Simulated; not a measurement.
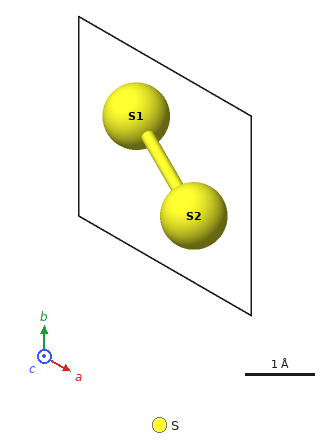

**Figure 1.** The input geometry (ball-and-stick view of the cell of the calculation, along the c axis; atoms are numbered from 1 in the order of the input). An atom can appear more than once, as a periodic image. Near neighbours in the periodic cell (some may lie outside the picture): S has 6 S at 2.39 Å.

S: single-point calculation

The run: single-point calculation of S (P6₃/mmc, 2 atoms in the cell). Method and program: DFT, PBEsol, plane waves, PAW.

Input file:
```yaml
crystal:
  lattice:
    - [2.9096148912, 0.0, 0.0]
    - [-1.4548074456, 2.519800411, 0.0]
    - [0.0, 0.0, 3.4042730558]
  atoms:
    - { symbol: S, position: [0.3333333333, 0.6666666667, 0.25], spin: 2.0 }
    - { symbol: S, position: [0.6666666667, 0.3333333333, 0.75] }
kpoints:
  mp_grid: { grid: [15, 15, 8] }
  band_path:
    path:
      - [0.0, 0.0, 0.0]
      - [0.5, 0.0, 0.0]
      - [0.3333333333, 0.3333333333, 0.0]
      - [0.0, 0.0, 0.0]
      - [0.0, 0.0, 0.5]
      - [0.5, 0.0, 0.5]
      - [0.3333333333, 0.3333333333, 0.5]
      - [0.0, 0.0, 0.5]
      - [0.5, 0.0, 0.5]
    npoints: 8
scf:
  occupations: { method: fermi_dirac, width: 0.05 }
  max_iter: 80
hamiltonian:
  xc: pbesol
  pseudopotentials: { kind: paw }
output:
  forces: true
  stress: true
  eigenvalues: true
  populations: true
```

Command:
```bash
dft run input.yaml --threads 1 --pin off --max-ram 2048MiB --backend cpu --events-out ev --progress --plain --runs-dir out
```

Log:
```
Error: inconsistent input (magnetization.spin_polarized): false but per-atom `spin:`, `per_species`, `initial_magnetization`, `magnetic_field`, or `spin_locking` is set
```

Outcome:

```json
{"quantity": "outcome", "value": "refused by the program"}
{"quantity": "space group (tolerance 0.01 Å)", "value": "P6₃/mmc (194)"}
{"quantity": "hardware", "value": "1 thread of Arm Neoverse V1, 112 GiB of memory available, shared host"}
```

Diagnosis:

A setting was made wrong on purpose: a moment without spin polarisation (`magnetization` and `crystal.atoms[0].spin`). The program refused the input: “inconsistent input (magnetization.spin_polarized): false but per-atom `spin:`, `per_species`, `initial_magnetization`, `magnetic_field`, or `spin_locking` is set”

The run behind this (2 atoms in its input) lasted 0.03 s of wall time on one thread of Arm Neoverse V1. The machine was shared with other jobs. The program was a development build.
